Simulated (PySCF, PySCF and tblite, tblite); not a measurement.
**C₂H₄BFO₂: conformers and averaged spectra**

Aim: find the conformers of C₂H₄BFO₂ (`F[C@@H]1COBO1`), weigh them, and average their properties.

Computed with tblite 0.8.0 (tight binding) and PySCF 2.14.0 (DFT, with response routines of our own); each step states its level. Atoms count from 0 throughout.

## 1. The starting structure

10 atoms, charge 0, multiplicity 1; geometry from: UFF geometry.

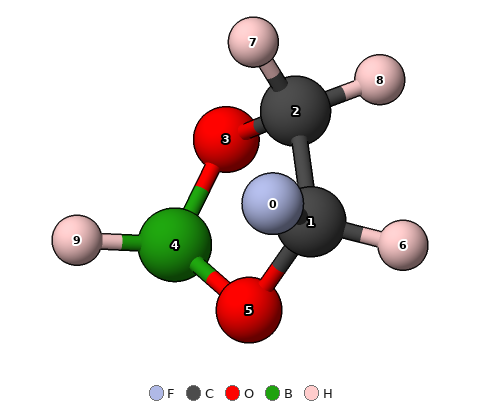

The starting geometry (fluorine light blue, carbon dark grey, oxygen red, boron green, hydrogen pink), atoms numbered.

## 2. GFN2-xTB relaxation, conformer 1

The job: settings as JSON, then the geometry in Å.

```
{"job": {"xc": "GFN2-xTB", "basis": "xTB", "kind": "relax"}, "charge": 0, "multiplicity": 1}
F     -0.917200    -0.891100     1.438000
C     -0.435800    -0.809800     0.136900
C      0.938100    -0.096400     0.129600
O      0.821500     1.020900    -0.732900
B     -0.620300     1.165900    -0.778200
O     -1.326400    -0.097000    -0.663400
H     -0.323800    -1.841600    -0.260100
H      1.227600     0.249000     1.150600
H      1.724100    -0.776800    -0.256400
H     -1.079000     2.081500    -0.186600
```

Command:

```
> OMP_NUM_THREADS=1 python ens_run.py task.json out
```

One launch serves the whole session.

The log of the run:

```text
step      E/eV     max force
  0    -556.78380    2.683
  1    -557.02877    1.498
  2    -557.22123    1.592
  3    -557.30805    1.385
  4    -557.56732    0.837
  5    -557.64301    0.932
  6    -557.72664    0.824
  7    -557.81290    0.809
  8    -557.89987    0.826
  9    -557.99419    0.937
 10    -558.08143    0.691
 11    -558.12638    0.401
 12    -558.14228    0.329
 13    -558.15441    0.273
 14    -558.16616    0.256
 15    -558.17308    0.304
 16    -558.17601    0.265
 17    -558.17884    0.129
 18    -558.18073    0.101
 19    -558.18228    0.088
 20    -558.18331    0.088
 21    -558.18410    0.080
 22    -558.18458    0.047
 23    -558.18481    0.027
 24    -558.18481    0.027
 25    -558.18486    0.016
 26    -558.18491    0.014
 27    -558.18492    0.013
 28    -558.18493    0.012
 29    -558.18495    0.015
 30    -558.18498    0.027
 31    -558.18503    0.036
 32    -558.18508    0.033
 33    -558.18513    0.018
 34    -558.18516    0.016
 35    -558.18518    0.015
 36    -558.18520    0.014
 37    -558.18521    0.009
 38    -558.18522    0.005
 39    -558.18522    0.004
 40    -558.18522    0.005
 41    -558.18522    0.005
 42    -558.18523    0.005
 43    -558.18523    0.005
 44    -558.18523    0.004
```

The energy fell by 1.401 eV, and the atoms moved 0.37 Å (root mean square).

## 3. DFT optimisation, conformer 1: PBE0-D3(BJ)/def2-SVP

The job: settings as JSON, then the geometry in Å.

```
{"job": {"kind": "geom", "xc": "PBE0", "basis": "def2-SVP", "d3": "d3bj", "grid": 1, "maxiter": 40}, "charge": 0, "multiplicity": 1}
F     -0.793481    -1.106439     1.486402
C     -0.405822    -0.848284     0.191114
C      0.967514    -0.139224     0.185334
O      0.683134     1.158084    -0.291311
B     -0.630822     1.233545    -0.592376
O     -1.286136     0.048670    -0.375978
H     -0.435650    -1.816233    -0.325923
H      1.377679    -0.080913     1.197011
H      1.683906    -0.622467    -0.483513
H     -1.151440     2.177917    -1.013288
```

The log of the run:

```text
step   0  E = -353.20394639  max force = 0.017616
step   1  E = -353.20544933  max force = 0.003407
step   2  E = -353.20548576  max force = 0.001598
step   3  E = -353.20549759  max force = 0.000476
step   4  E = -353.20550724  max force = 0.001599
step   5  E = -353.20551107  max force = 0.004036
step   6  E = -353.20552122  max force = 0.003625
step   7  E = -353.20554090  max force = 0.000428
step   8  E = -353.20552456  max force = 0.000654
step   9  E = -353.20553544  max force = 0.000751
step  10  E = -353.20554012  max force = 0.000934
step  11  E = -353.20554567  max force = 0.000423
optimisation converged
```

Run time: 39 s. Hardware: 1 thread of Arm Neoverse V1, shared host.

Relaxing gained 0.044 eV and moved the atoms by 0.08 Å on average (rms).

## 4. Shieldings, conformer 1: PBE0/pcSseg-1

The job: settings as JSON, then the geometry in Å.

```
{"job": {"xc": "PBE0", "basis": "pcSseg-1", "kind": "nmr", "pop": true}, "charge": 0, "multiplicity": 1}
F     -0.970880    -0.679571     1.536126
C     -0.537929    -0.659539     0.243955
C      0.894704    -0.123984     0.168686
O      0.760408     1.214370    -0.275019
B     -0.528253     1.382948    -0.667661
O     -1.295996     0.260228    -0.473329
H     -0.680000    -1.671740    -0.166635
H      1.374678    -0.160611     1.157162
H      1.505961    -0.691391    -0.550796
H     -0.953292     2.392094    -1.151948
```

The log of the run:

```text
coarse grid: 9000 points
cycle   1  E = -353.2431229472  dE =  1.016e+00  |g| = 8.692e-01  |ddm| = 2.717e+00
cycle   2  E = -353.0963217200  dE =  1.468e-01  |g| = 1.282e+00  |ddm| = 1.171e+00
cycle   3  E = -353.3708837135  dE = -2.746e-01  |g| = 5.612e-02  |ddm| = 7.362e-01
cycle   4  E = -353.3712083849  dE = -3.247e-04  |g| = 4.090e-02  |ddm| = 5.042e-02
cycle   5  E = -353.3714785542  dE = -2.702e-04  |g| = 1.010e-02  |ddm| = 2.470e-02
cycle   6  E = -353.3714951679  dE = -1.661e-05  |g| = 2.842e-03  |ddm| = 6.941e-03
cycle   7  E = -353.3714966672  dE = -1.499e-06  |g| = 4.506e-04  |ddm| = 1.906e-03
final grid: 89136 points
cycle   8  E = -353.4318938212  dE = -3.100e-05  |g| = 1.036e-02  |ddm| = 2.088e-02
cycle   9  E = -353.4318736832  dE =  2.014e-05  |g| = 1.510e-02  |ddm| = 1.266e-02
cycle  10  E = -353.4319125992  dE = -3.892e-05  |g| = 6.409e-04  |ddm| = 7.638e-03
cycle  11  E = -353.4319126850  dE = -8.582e-08  |g| = 2.200e-04  |ddm| = 6.567e-04
cycle  12  E = -353.4319126929  dE = -7.911e-09  |g| = 9.470e-05  |ddm| = 1.774e-04
cycle  13  E = -353.4319126944  dE = -1.475e-09  |g| = 2.506e-05  |ddm| = 6.518e-05
cycle  14  E = -353.4319126945  dE = -9.959e-11  |g| = 8.129e-06  |ddm| = 1.741e-05
converged SCF energy = -353.4319126945

GIAO shielding tensors (ppm)
atom      isotropic    diamagn.    paramagn.     s11        s22        s33       span
  0 F      302.704     473.634    -170.930    210.835    321.762    375.515    164.680
  1 C       73.275     244.004    -170.729     48.820     74.941     96.063     47.243
  2 C      110.074     249.409    -139.335     83.908    102.752    143.562     59.654
  3 O      194.309     391.680    -197.370     41.613    258.744    282.572    240.959
  4 B       71.582     198.634    -127.052     58.151     71.870     84.726     26.575
  5 O      138.929     392.794    -253.865     27.676    132.478    256.632    228.956
  6 H       25.299      28.821      -3.522     22.028     24.640     29.230      7.202
  7 H       27.055      29.237      -2.182     23.811     26.176     31.177      7.366
  8 H       27.199      29.553      -2.354     23.207     26.101     32.288      9.081
  9 H       26.894      28.708      -1.813     24.444     25.609     30.630      6.186
```

It took 12 s on 1 thread of Arm Neoverse V1, shared host.

Key values: HOMO -9.12 eV, LUMO 0.45 eV; dipole 2.26 D.

Orbitals, density, ELF and potential are computed afterwards from the orbital file.

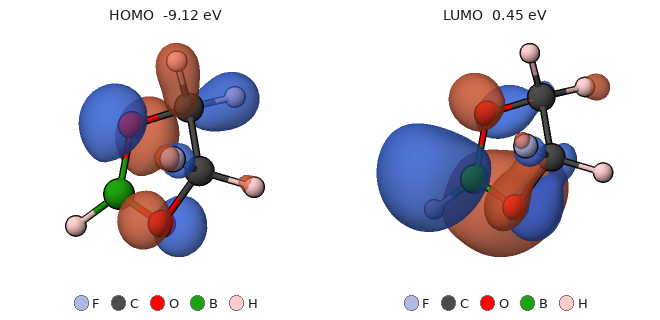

Frontier orbitals at PBE0/pcSseg-1; each surface holds 70 % of the orbital's density, blue and red mark the sign.

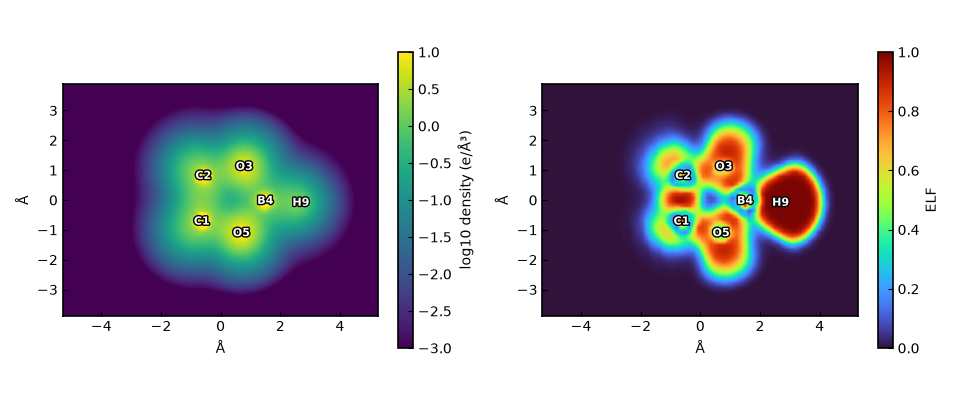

Density (left) and ELF (right) in a plane through or near 6 of the atoms.

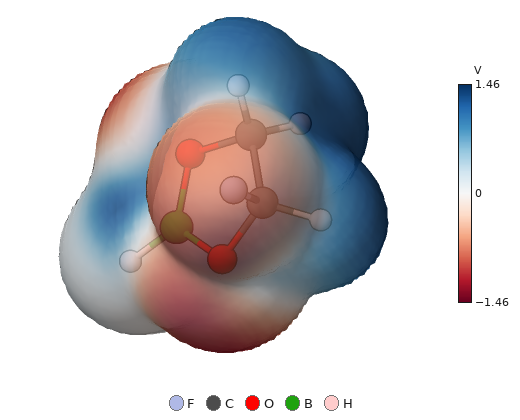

Electrostatic potential on the surface of density 0.002 e/bohr³; red is low, blue high. It runs from -1.16 V near O5 to 1.46 V near H6.

## 5. Couplings, conformer 1: B3LYP/pcJ-1+6-31G*

The job, as its differences from that of step 4:

```diff
@@ -1,2 +1,2 @@
-{"job": {"xc": "PBE0", "basis": "pcSseg-1", "kind": "nmr", "pop": true}, "charge": 0, "multiplicity": 1}
+{"job": {"xc": "B3LYP", "basis": {"default": "6-31G*", "H": "pcJ-1", "F": "pcJ-1", "B": "pcJ-1"}, "nuclei": ["H", "F", "P", "Si", "B"], "kind": "j"}, "charge": 0, "multiplicity": 1}
 F     -0.970880    -0.679571     1.536126
```

The log of the run:

```text
coarse grid: 9000 points
cycle   1  E = -353.7191193787  dE =  9.882e-01  |g| = 9.336e-01  |ddm| = 2.832e+00
cycle   2  E = -353.4942674689  dE =  2.249e-01  |g| = 1.469e+00  |ddm| = 1.496e+00
cycle   3  E = -353.8704929072  dE = -3.762e-01  |g| = 7.064e-02  |ddm| = 9.691e-01
cycle   4  E = -353.8709891834  dE = -4.963e-04  |g| = 5.483e-02  |ddm| = 7.743e-02
cycle   5  E = -353.8715083400  dE = -5.192e-04  |g| = 1.289e-02  |ddm| = 3.839e-02
cycle   6  E = -353.8715378004  dE = -2.946e-05  |g| = 4.025e-03  |ddm| = 1.075e-02
cycle   7  E = -353.8715408061  dE = -3.006e-06  |g| = 6.614e-04  |ddm| = 2.879e-03
final grid: 89136 points
cycle   8  E = -353.8515426029  dE = -6.970e-05  |g| = 4.495e-03  |ddm| = 1.628e-02
cycle   9  E = -353.8515399604  dE =  2.642e-06  |g| = 5.929e-03  |ddm| = 7.064e-03
cycle  10  E = -353.8515465624  dE = -6.602e-06  |g| = 6.955e-04  |ddm| = 3.929e-03
cycle  11  E = -353.8515466175  dE = -5.502e-08  |g| = 3.113e-04  |ddm| = 6.109e-04
cycle  12  E = -353.8515466342  dE = -1.670e-08  |g| = 7.533e-05  |ddm| = 2.352e-04
cycle  13  E = -353.8515466352  dE = -1.014e-09  |g| = 2.683e-05  |ddm| = 6.721e-05
cycle  14  E = -353.8515466353  dE = -1.263e-10  |g| = 4.943e-06  |ddm| = 1.903e-05
converged SCF energy = -353.8515466353

Indirect spin-spin couplings (Hz)
  i      j    bonds     total        FC       PSO       DSO        SD
  0 F    4 B    3     -1.554    -1.699     0.669    -0.309    -0.215
  0 F    6 H    2     72.551    74.936     2.277    -0.958    -3.704
  0 F    7 H    3     25.834    25.526     0.417     0.589    -0.698
  0 F    8 H    3     36.654    37.834     0.737    -1.747    -0.171
  0 F    9 H    4      0.895     0.673     1.438    -1.233     0.018
  4 B    6 H    3      4.775     5.135     0.377    -0.716    -0.021
  4 B    7 H    3      3.938     4.289     0.355    -0.670    -0.037
  4 B    8 H    3      0.994     1.334     0.210    -0.502    -0.047
  4 B    9 H    1    196.949   196.270    -1.019     1.241     0.457
  6 H    7 H    3      0.888     1.414     1.084    -1.611         -
  6 H    8 H    3      5.315     5.140    -0.308     0.484         -
  6 H    9 H    4     -0.907    -0.449     1.448    -1.906         -
  7 H    8 H    2    -13.098   -12.677     1.575    -1.996         -
  7 H    9 H    4     -1.310    -0.875     1.426    -1.860         -
  8 H    9 H    4     -1.373    -0.998     1.309    -1.684         -
```

It took 12 s on 1 thread of Arm Neoverse V1, shared host.

In short: HOMO -8.68 eV, LUMO 0.34 eV; dipole 2.25 D.

## 6. The ensemble: properties at PBE0/pcSseg-1

The job: settings as JSON, then the geometry in Å.

```
{"job": {"study": "conf", "smiles": "F[C@@H]1COBO1", "search": {"seed": 1206, "n_embed": 60, "ff_keep": 14, "window": 2.5, "nmax": 3, "temps": [100, 298.15, 450, 500, 600], "t_ref": 298.15, "order": 0.001, "w0": 100.0, "geom": true}, "level": {"nmr": {"xc": "PBE0", "basis": "pcSseg-1"}, "j": {"xc": "B3LYP", "basis": {"default": "6-31G*", "H": "pcJ-1", "F": "pcJ-1", "B": "pcJ-1"}, "nuclei": ["H", "F", "P", "Si", "B"]}}, "kind": "conf"}, "charge": 0, "multiplicity": 1}
F     -0.970880    -0.679571     1.536126
C     -0.537929    -0.659539     0.243955
C      0.894704    -0.123984     0.168686
O      0.760408     1.214370    -0.275019
B     -0.528253     1.382948    -0.667661
O     -1.295996     0.260228    -0.473329
H     -0.680000    -1.671740    -0.166635
H      1.374678    -0.160611     1.157162
H      1.505961    -0.691391    -0.550796
H     -0.953292     2.392094    -1.151948
```

The log of the run:

```text
conformer  sym    E(xTB)   E(DFT)   G(298.15 K)  weight  dipole/D
    1     C1      0.000    0.000    0.000   1.0000    2.261

mean shielding (ppm) by class
class atoms           100 K   298.15 K      450 K      500 K      600 K
  0 F  0            302.704    302.704    302.704    302.704    302.704
  1 C  1             73.275     73.275     73.275     73.275     73.275
  2 C  2            110.074    110.074    110.074    110.074    110.074
  3 O  3            194.309    194.309    194.309    194.309    194.309
  4 B  4             71.582     71.582     71.582     71.582     71.582
  5 O  5            138.929    138.929    138.929    138.929    138.929
  6 H  6             25.299     25.299     25.299     25.299     25.299
  7 H  7             27.055     27.055     27.055     27.055     27.055
  8 H  8             27.199     27.199     27.199     27.199     27.199
  9 H  9             26.894     26.894     26.894     26.894     26.894
```

Run time: 24 s. Hardware: 1 thread of Arm Neoverse V1, shared host. This counts the runs that the step sums up.

The search (ETKDG and KDG, UFF, GFN2-xTB) embedded 60 structures, kept 2 distinct ones after the force field and 1 after xTB; 1 was carried on (window 2.5 kcal/mol at the search's own energies). Energies: PBE0/pcSseg-1 with D3(BJ).

The conformers at 298 K:

| no. | group | mirror pair | ΔE xTB | ΔE DFT | ΔG | weight (%) | μ (D) | A, B, C (GHz) |
| --- | --- | --- | --- | --- | --- | --- | --- | --- |
| 1 | C1 | no | 0.00 | 0.00 | 0.00 | 100.0 | 2.26 | 6.83, 3.83, 2.91 |

Energies in kcal/mol. ΔG holds xTB vibrations and rotation, symmetry numbers and mirror pairs.

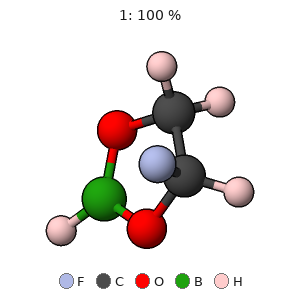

The one conformer.

Shifts against references run at the same level (¹⁹F CFCl3 177.2, ¹⁷O H2O 334.6, ¹H TMS 31.27, ¹¹B BF3·OEt2 100.7, ¹³C TMS 184.4 ppm of shielding), by class of atoms, at 298 K:

```
atoms                                              environment  average
   C1                                 sp3 CH bonded to F and O    111.1
   C2                                      sp3 CH2 bonded to O     74.3
   H6                  hydrogen on an sp3 CH bonded to F and O     5.97
   H9  hydrogen on a boron bonded to 2 O, in a 5-membered ring     4.37
   H7                       hydrogen on an sp3 CH2 bonded to O     4.21
   H8                       hydrogen on an sp3 CH2 bonded to O     4.07
   F0                                fluorine on an sp3 carbon   -125.5
   O5              oxygen bonded to C, B, in a 5-membered ring    195.6
   O3              oxygen bonded to C, B, in a 5-membered ring    140.3
   B4             boron bonded to 2 O, H, in a 5-membered ring     29.1
```

Couplings (Hz, B3LYP/pcJ-1+6-31G*; one pair named for each class), from conformers that hold 100 % of the weight:

```
 pair  bonds  average
B4–H9      1    196.9
F0–H6      2     72.5
H7–H8      2    -13.1
F0–H8      3     36.6
F0–H7      3     25.8
H6–H8      3      5.3
B4–H6      3      4.8
B4–H7      3      3.9
F0–B4      3     -1.6
B4–H8      3      1.0
H6–H7      3      0.9
H8–H9      4     -1.4
H7–H9      4     -1.3
H6–H9      4     -0.9
F0–H9      4      0.9
```

Effective distances for nuclear Overhauser effects, ⟨r⁻⁶⟩^(−1/6) over all pairs of two classes (Å): H7···H8 1.79; H6···H8 2.43; H6···H7 2.87; H8···H9 3.99.

## 7. Shieldings, conformer 1: BHandHLYP/pcSseg-1

The job, as its differences from that of step 5:

```diff
@@ -1,2 +1,2 @@
-{"job": {"xc": "B3LYP", "basis": {"default": "6-31G*", "H": "pcJ-1", "F": "pcJ-1", "B": "pcJ-1"}, "nuclei": ["H", "F", "P", "Si", "B"], "kind": "j"}, "charge": 0, "multiplicity": 1}
+{"job": {"xc": "BHandHLYP", "basis": "pcSseg-1", "kind": "nmr", "pop": false}, "charge": 0, "multiplicity": 1}
 F     -0.970880    -0.679571     1.536126
```

The log of the run:

```text
coarse grid: 9000 points
cycle   1  E = -353.4554923264  dE =  1.154e+00  |g| = 8.907e-01  |ddm| = 2.672e+00
cycle   2  E = -353.4321090685  dE =  2.338e-02  |g| = 1.006e+00  |ddm| = 9.476e-01
cycle   3  E = -353.5969015205  dE = -1.648e-01  |g| = 4.093e-02  |ddm| = 5.246e-01
cycle   4  E = -353.5972003192  dE = -2.988e-04  |g| = 2.427e-02  |ddm| = 4.058e-02
cycle   5  E = -353.5972917072  dE = -9.139e-05  |g| = 8.507e-03  |ddm| = 1.644e-02
cycle   6  E = -353.5973039713  dE = -1.226e-05  |g| = 1.308e-03  |ddm| = 5.394e-03
cycle   7  E = -353.5973043349  dE = -3.636e-07  |g| = 4.379e-04  |ddm| = 1.268e-03
final grid: 89136 points
cycle   8  E = -353.6413121967  dE = -1.703e-05  |g| = 2.296e-03  |ddm| = 9.808e-03
cycle   9  E = -353.6413124146  dE = -2.180e-07  |g| = 2.207e-03  |ddm| = 2.714e-03
cycle  10  E = -353.6413132315  dE = -8.169e-07  |g| = 2.205e-04  |ddm| = 1.219e-03
cycle  11  E = -353.6413132377  dE = -6.187e-09  |g| = 1.200e-04  |ddm| = 2.148e-04
cycle  12  E = -353.6413132405  dE = -2.795e-09  |g| = 1.640e-05  |ddm| = 8.225e-05
cycle  13  E = -353.6413132405  dE = -4.889e-11  |g| = 1.058e-05  |ddm| = 1.785e-05
converged SCF energy = -353.6413132405

GIAO shielding tensors (ppm)
atom      isotropic    diamagn.    paramagn.     s11        s22        s33       span
  0 F      317.344     474.395    -157.051    225.480    338.129    388.424    162.944
  1 C       76.309     242.519    -166.210     54.575     76.824     97.529     42.955
  2 C      111.488     247.822    -136.333     86.618    104.464    143.383     56.765
  3 O      208.742     393.004    -184.262     60.310    272.314    293.603    233.294
  4 B       73.515     197.285    -123.770     59.395     74.798     86.352     26.957
  5 O      152.065     393.968    -241.904     43.355    144.614    268.225    224.870
  6 H       25.668      28.728      -3.060     22.313     24.891     29.799      7.486
  7 H       27.285      29.148      -1.863     23.984     26.331     31.541      7.557
  8 H       27.457      29.514      -2.056     23.390     26.318     32.664      9.274
  9 H       27.171      28.852      -1.681     24.549     25.796     31.169      6.620
```

Wall time 6.9 s (1 thread of Arm Neoverse V1, shared host).

Key values: HOMO -10.65 eV, LUMO 1.41 eV; dipole 2.33 D.

## 8. Averages: properties at BHandHLYP/pcSseg-1

The job: settings as JSON, then the geometry in Å.

```
{"job": {"study": "conf", "smiles": "F[C@@H]1COBO1", "search": {"seed": 1206, "n_embed": 60, "ff_keep": 14, "window": 2.5, "nmax": 3, "temps": [100, 298.15, 450, 500, 600], "t_ref": 298.15, "order": 0.001, "w0": 100.0, "geom": true}, "level": {"nmr": {"xc": "BHandHLYP", "basis": "pcSseg-1"}, "change": "BHandHLYP/pcSseg-1", "top": 4}, "kind": "conf"}, "charge": 0, "multiplicity": 1}
F     -0.970880    -0.679571     1.536126
C     -0.537929    -0.659539     0.243955
C      0.894704    -0.123984     0.168686
O      0.760408     1.214370    -0.275019
B     -0.528253     1.382948    -0.667661
O     -1.295996     0.260228    -0.473329
H     -0.680000    -1.671740    -0.166635
H      1.374678    -0.160611     1.157162
H      1.505961    -0.691391    -0.550796
H     -0.953292     2.392094    -1.151948
```

The log of the run:

```text
conformer  sym    E(xTB)   E(DFT)   G(298.15 K)  weight  dipole/D
    1     C1      0.000    0.000    0.000   1.0000    2.326

mean shielding (ppm) by class
class atoms           100 K   298.15 K      450 K      500 K      600 K
  0 F  0            317.344    317.344    317.344    317.344    317.344
  1 C  1             76.309     76.309     76.309     76.309     76.309
  2 C  2            111.488    111.488    111.488    111.488    111.488
  3 O  3            208.743    208.743    208.743    208.743    208.743
  4 B  4             73.515     73.515     73.515     73.515     73.515
  5 O  5            152.065    152.065    152.065    152.065    152.065
  6 H  6             25.668     25.668     25.668     25.668     25.668
  7 H  7             27.285     27.285     27.285     27.285     27.285
  8 H  8             27.457     27.457     27.457     27.457     27.457
  9 H  9             27.171     27.171     27.171     27.171     27.171
```

Run time: 6.9 s. Hardware: 1 thread of Arm Neoverse V1, shared host. This counts the runs that the step sums up.

Against the first level, at 298 K (shifts, ppm; largest changes first):

```csv
atoms,PBE0/pcSseg-1,BHandHLYP/pcSseg-1,change
O3,140.3,126.0,-14.2
O5,195.6,182.7,-12.9
F0,-125.5,-113.0,+12.4
C1,111.1,107.7,-3.5
B4,29.1,31.1,+1.9
C2,74.3,72.5,-1.8
H6,5.97,5.78,-0.19
H9,4.37,4.27,-0.10
H8,4.07,3.99,-0.08
H7,4.21,4.16,-0.05
```

Weights: from PBE0/pcSseg-1 energies 1: 100 %; from BHandHLYP/pcSseg-1 energies 1: 100 % (with a dispersion term where the level has one and the same thermal terms, so they don't follow from the SCF energies alone). Times: 24 s and 6.9 s.

## 9. Results

| quantity | value |
| --- | --- |
| conformers | 1; the first in weight is no. 1 (C1), 100 % at 298 K |
| root-mean-square dipole | 2.26 D |
| averaged ¹³C shifts (PBE0/pcSseg-1) | 111.1, 74.3 ppm |
| averaged ¹H shifts (PBE0/pcSseg-1) | 5.97, 4.37, 4.21, 4.07 ppm |
| averaged ¹⁹F shifts (PBE0/pcSseg-1) | -125.5 ppm |

What this shows: The search found one conformer in the window, so the averages are its own values. Going from PBE0/pcSseg-1 to BHandHLYP/pcSseg-1 moves O3 most, by 14.2 ppm.
